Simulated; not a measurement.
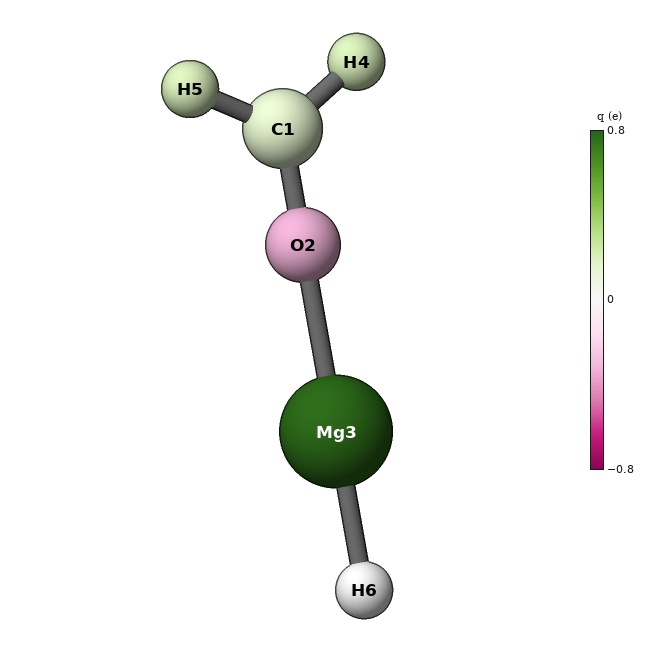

Atoms are coloured by their Mulliken charges. The species has charge +1 and is a spin singlet. Computed geometry: PBE0-D4/def2-TZVP optimisation. No frequency run is at hand to confirm it as a minimum. Method: RKS PBE0-D4/def2-TZVP.

Give the Mulliken charges atom by atom.

```json
{"atom": "C1", "value (e)": "0.16"}
{"atom": "O2", "value (e)": "−0.33"}
{"atom": "Mg3", "value (e)": "0.77"}
{"atom": "H4", "value (e)": "0.20"}
{"atom": "H5", "value (e)": "0.20"}
{"atom": "H6", "value (e)": "0.00"}
```

Mulliken values depend strongly on the basis set and can even reverse the polarity of a bond.

Run time: the PBE0-D4/def2-TZVP run behind this (6 atoms in its input) needed 10 s on 2 threads of Arm Neoverse V2. The host was shared, so the time is rough. The program was a development build.
